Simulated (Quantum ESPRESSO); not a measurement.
# Electron bands of SnGe

A single layer of SnGe with a hexagonal cell, 0.8 Å from its lowest to its highest nuclei, a = 4.369 Å in the plane. The plot shows bands computed with PBE in Quantum ESPRESSO (a plane-wave cutoff of 1578 eV). Dots are the computed points. Zero is the top of the valence band.

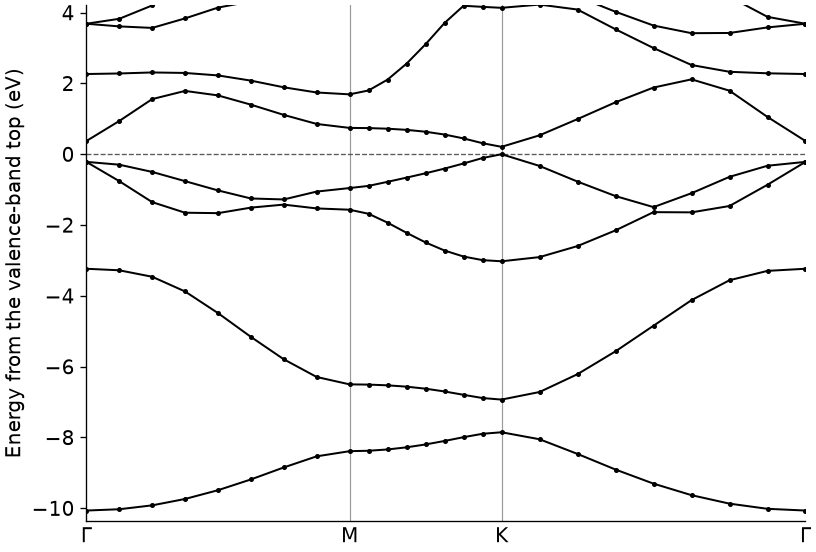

## Exercises

1. Where on the path does the valence band peak?
2. Where is the bottom of the conduction band?
3. Is the gap on this path direct, and how large is it?

## Answers

1. At K.
2. At K.
3. Direct, 0.21 eV.

Spin–orbit coupling is left out.

Measured cost of this study's runs, whether or not they are used above (Quantum ESPRESSO's pw.x, PBE, SnGe, 2 atoms, cutoff 116 Ry), all on 4 MPI ranks of Arm Neoverse V2, shared host:

| run | k-mesh | wall time |
| --- | --- | --- |
| SCF | 9×9×1 | 39 s |
| bands at fixed density | – | 21 s |

Each time is that of one step. Some steps read the files of earlier runs, which need not all be listed here.

[This study's Quantum ESPRESSO runs used version 7.5.]
